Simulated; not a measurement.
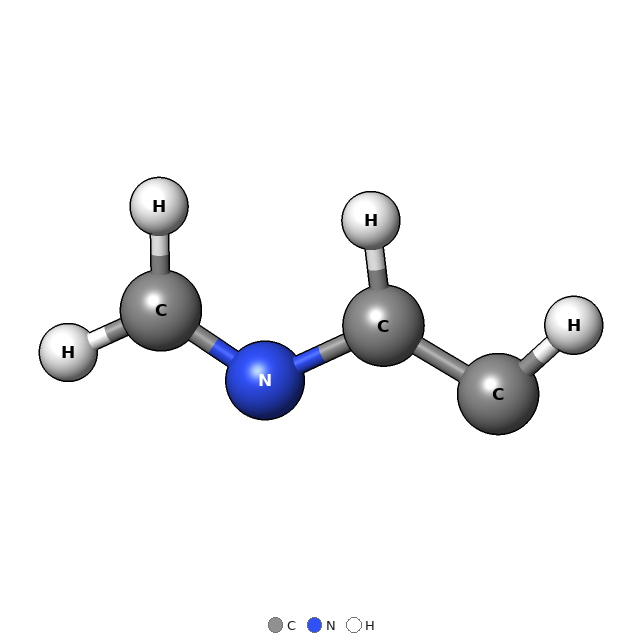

Charge −1, singlet. The geometry was computed by an optimisation with PBE0-D4/def2-TZVPD. No frequency run is at hand to confirm it as a minimum. Method: RKS B3LYP-D4/def2-TZVPPD.

**Give the dispersion correction at this level.**

−23.2 kJ/mol.

The B3LYP-D4/def2-TZVPPD run behind this (8 atoms in its input) took 3.5 s of wall time on 2 threads of Arm Neoverse V1. The host was shared with other jobs. The program was a development build.
